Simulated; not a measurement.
Run report: Ge, single-point calculation

- system: Ge (3 atoms in the cell)
- method: DFT, PBEsol, plane waves, PAW, no spin polarisation

The structure was made by a generator, so it may or may not be a known phase. Figures and captions count atoms from 1; the log counts them from 0 in places.

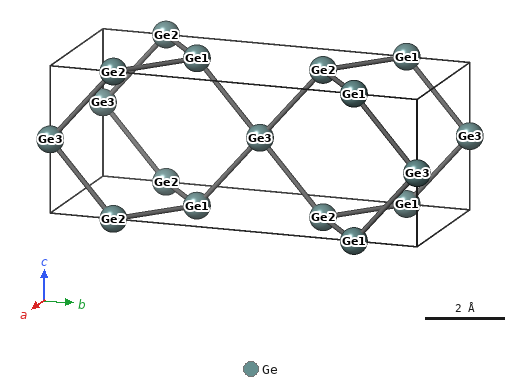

*The input geometry (ball-and-stick view of the cell 2 times as large as that of the calculation, set on its symmetry axes, seen slightly off an axis; atoms are numbered from 1 in the order of the input).*

Near neighbours in the crystal (not all of them lie inside the picture): Ge has 4 Ge at 2.50 to 2.57 Å.

### Input file
```yaml
crystal:
  lattice:
    - [1.9617371795, -4.9436501245, 0.0]
    - [1.9617371795, 4.9436501245, 0.0]
    - [0.0, 0.0, 3.8613649738]
  atoms:
    - { symbol: Ge, position: [0.1719940614, 0.8280059386, 0.0] }
    - { symbol: Ge, position: [0.8280059386, 0.1719940614, 0.0] }
    - { symbol: Ge, position: [0.0, 0.0, 0.5] }
kpoints:
  mp_grid: { grid: [12, 12, 12] }
hamiltonian:
  xc: pbesol
scf:
  occupations: { method: gaussian, width: 0.1 }
  algorithm: direct_min
output:
  forces: true
  eigenvalues: true
  stress: true
```

Run on 1 thread of Arm Neoverse V2, 24 GiB of memory available, shared host.

Launched with:
```bash
dft run input.yaml --threads 1 --pin off --max-ram 2560MiB --backend cpu --events-out ev --progress --plain --runs-dir out
```

### Output
```
Engine: dft, aarch64-unknown-linux-gnu
Pseudopotentials: kind: paw
Pseudopotential: Ge, paw, valence charge 14, recommended cutoff 420 eV (normal), Ge.paw
Functional definition: PBEsol
  exchange = pbesol_x
  correlation = pbesol_c
Crystal: 3 atoms, lattice volume = 74.896 Å³
Basis set: ecut = 420 eV, 1487 PW (Γ), exchange–correlation on 72×72×54 points (8 copies of the dense FFT grid, shifted against one another)
Bands: 26, of which v1, the nominal top of the filled ones, is band 21 counted from 1 (20 counted from 0)
Symmetry: 8 space group operations
Space group: Cmmm (ITA 65), of the structure as read, at distance tolerance 4.2e-5 Å
k-points: 301 of 1728
Non-local potential: Ge, projectors of the file, l = 0: 2, l = 1: 2, l = 2: 3, l = 3: 1
PAW form: soft (Blöchl's): semilocal exchange-correlation on the pseudo side does not see the compensation charge
PAW frozen core: Ge, regenerated for the run's functional, and the local potential with it (the file was generated under x = pbe(κ = 0.804, μ = 0.2195149727645171), c = pbe(β = 0.06672455060314922))
PAW one-centre angular grid: Ge, 590 points (default); XC on 64 Gauss nodes
Initial density: superposition of atomic densities (neutral atoms: chi_scale 0, normalization atom), corrected by the library's trained network
Initial wavefunctions: pseudopotential atomic-orbital guess
Functional: x = pbesol(κ = 0.804, μ = 0.12345679012345678), c = pbesol(β = 0.046)
SCF iter   1: F=—  HF=-12759.328681 eV  |F-HF|=—  |Δ(HF+E_count)|=         —  Δρ=2.49e-3  dr2=9.04e-3  ethr=1.77e-3  ⟨swp⟩=6.4  Hψ=29599  notcnv=0
preconditioner: auto → LDOS  [metal: Δε(μ)=0.005 eV  Ē_g=22.317 eV  σ=0.100 eV  W_gap=0.03  n_scr=20 (ndim 8)  ℏωp=27.8 eV  f_vac=0.042  D(μ)=1.10/eV (n_scr^D=2)  β→1.0]
SCF iter   2: F=—  HF=-12759.328142 eV  |F-HF|=—  |Δ(HF+E_count)|=   5.39e-4  Δρ=1.71e-3  dr2=2.64e-3  ethr=2.15e-5  ⟨swp⟩=3.8  Hψ=22034  notcnv=0
iter 3 solved again at ethr=3.82e-7 eV; its pass at ethr=6.28e-6 eV (dr2=1.60e-4 eV) is discarded
SCF iter   3: F=—  HF=-12759.326361 eV  |F-HF|=—  |Δ(HF+E_count)|=   1.78e-3  Δρ=3.20e-4  dr2=1.40e-4  ethr=3.82e-7  ⟨swp⟩=4.0  Hψ=34371  notcnv=0
eigensolver tolerance schedule: the retry pair's looser diagonalisation over-reported the residual by 0.14 of it (diagonalisation noise at 0.15 of the residual, at the tolerance the schedule requests for it); recorded, not acted on — ethr = c·dr2/N_el stays at c = 1.0e-1
SCF iter   4: F=—  HF=-12759.326296 eV  |F-HF|=—  |Δ(HF+E_count)|=   6.49e-5  Δρ=6.33e-5  dr2=5.30e-6  ethr=3.34e-7  ⟨swp⟩=2.4  Hψ=14298  notcnv=0
SCF iter   5: F=—  HF=-12759.326293 eV  |F-HF|=—  |Δ(HF+E_count)|=   3.40e-6  Δρ=1.21e-5  dr2=1.45e-7  ethr=1.26e-8  ⟨swp⟩=3.0  Hψ=15883  notcnv=0
SCF iter   6: F=-12759.326293 eV  HF=-12759.326293 eV  |F-HF|=1.37e-8  |Δ(HF+E_count)|=   3.31e-8  Δρ=2.59e-6  dr2=8.67e-9  ethr=3.45e-10  ⟨swp⟩=3.4  Hψ=20365  notcnv=0
SCF 1 converged in 6 iterations: F = -12759.326293 eV  dr2 = 8.67e-9
  Residual-converged pass: ⟨swp⟩=3.0  Hψ=15991  notcnv=0  max |occ|·‖R‖ = 6.6e-6 eV (tolerance 6.7e-6 eV)  dr2=8.41e-9  dr2_onsite=9.00e-9  max |Δocc| = 3.5e-9
  greatest PAW one-centre occupation: 0.998 electrons in one spin orbital (limit 2), on the Ge atom at site 1 (counted from 0), in its partial waves of l = 2
```

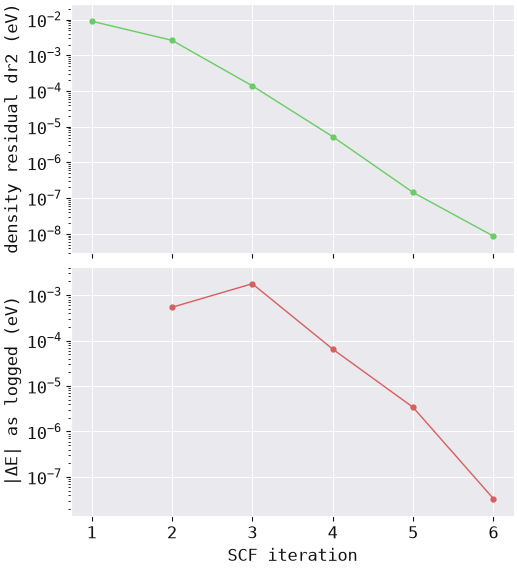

*Convergence of the self-consistent field: density residual dr2 and size of the energy change against the SCF iteration.*

The residual falls at every step.

```
SCF converged after 6 iterations
Stability not checked: this state was not tested for a lower state beside it, because a direct minimisation reached the state, and no test of it is asked (direct_minimisation; see scf.lower_state_search)
Free energy (F): -12759.326293 eV
Harris-Foulkes:  -12759.326293 eV  (|F-HF|=1.37e-8)
Internal energy: -12759.320826 eV  (E = F + TS)
E sigma→0 (E₀):  -12759.323560 eV
Entropy (-TS):   -0.005467 eV (-1.822 meV/atom)
Fermi energy:    6.983345 eV
--- Per-component energies (eV) ---
  E_band       = -502.997604
  E_kinetic    = 330.537189
  E_local      = -7638.456338  (includes V_loc(G=0)·N_el)
  E_nonlocal   = 1255.203953
  E_hartree    = 3335.744119
  E_xc         = -223.157947
  E_vxc        = -191.697019  (∫ρ·V_xc dr)
  E_paw        = -5932.022562  (= ΣΔE_a)
  E_vpaw       = -930.070194  (= ΣTr[D̂ρ^β])
  E_aug_tail   = 0.000868  (compensation charges beyond the density's cutoff)
  E_ewald      = -3889.923917
  E_core_change = 2.753809  (= ΣΔE_core)
  E_smearing   = -0.005467  (= −TS)
  E_closure    = 0.000000  (closes the sum)
  Σ components = -12759.326293   (vs F -12759.326293, Δ=0.00e0)
--- Forces (eV/Å), atoms counted from 1 ---
  atom   1  Ge     0.00000000    -0.00752166    -0.00000000
  atom   2  Ge     0.00000000     0.00752166     0.00000000
  atom   3  Ge    -0.00000000     0.00000000     0.00000000
  max |Σ_I F_I| component: 8.67e-19 eV/Å
--- Stress (GPa, compression-positive) ---
       -2.128266      -0.000000      -0.000000
       -0.000000      -2.837629       0.000000
       -0.000000       0.000000      -2.647843
  P = ⅓ Tr σ = -2.5379 GPa (-25.379 kbar)
--- Band table (eV; the first three rows and the last of 301) ---
  k-point 0: bands = ["-17.6875", "-17.6513", "-17.6298", "-17.6070", "-17.5914", "-17.5651", "-17.5360", "-17.5315", "-17.5090", "-17.4865", "-17.4390", "-17.4119", "-17.3784", "-17.3468", "-17.3379", "-5.0075", "0.2115", "0.6711", "5.0603", "6.1005", "7.6100", "8.1398", "9.2929", "10.5346", "11.5237", "11.6701"]
  k-point 1: bands = ["-17.6840", "-17.6523", "-17.6293", "-17.6074", "-17.5915", "-17.5678", "-17.5313", "-17.5305", "-17.5070", "-17.4881", "-17.4398", "-17.4128", "-17.3798", "-17.3499", "-17.3372", "-4.9478", "0.1659", "0.7362", "4.6307", "6.1295", "7.6739", "8.6600", "9.1681", "9.7050", "10.9456", "11.9459"]
  k-point 2: bands = ["-17.6741", "-17.6564", "-17.6276", "-17.6050", "-17.5916", "-17.5745", "-17.5305", "-17.5171", "-17.5023", "-17.4929", "-17.4427", "-17.4152", "-17.3839", "-17.3581", "-17.3354", "-4.7712", "-0.0075", "0.9289", "3.9210", "6.2110", "7.8633", "8.0877", "8.9419", "9.5918", "10.9105", "12.1996"]
  k-point 300: bands = ["-17.6659", "-17.6471", "-17.6392", "-17.5931", "-17.5532", "-17.5456", "-17.5323", "-17.5309", "-17.5122", "-17.4951", "-17.4357", "-17.4318", "-17.4114", "-17.3741", "-17.3332", "-2.8477", "-1.3620", "-0.7003", "2.3800", "6.2554", "8.7920", "8.9507", "9.0155", "11.3971", "12.0403", "12.3291"]
```

### Results in brief

| quantity | value |
| --- | --- |
| outcome | converged |
| space group (tolerance 0.01 Å) | Cmmm (65) |
| electrons treated | 42 |
| free energy | −12759.3263 eV |
| Fermi energy | 6.983 eV |
| gap on the k-point mesh | none (metallic) |
| pressure | −2.54 GPa |
| largest force (length of the vector) | 0.008 eV/Å |
| wall time | 84 s |
| peak memory | 1.4 GiB |

### Notes

Settings chosen away from the usual ones: scf.algorithm set to direct_min; hamiltonian.xc set to pbesol (from pbe); basis.ecutwfc removed.
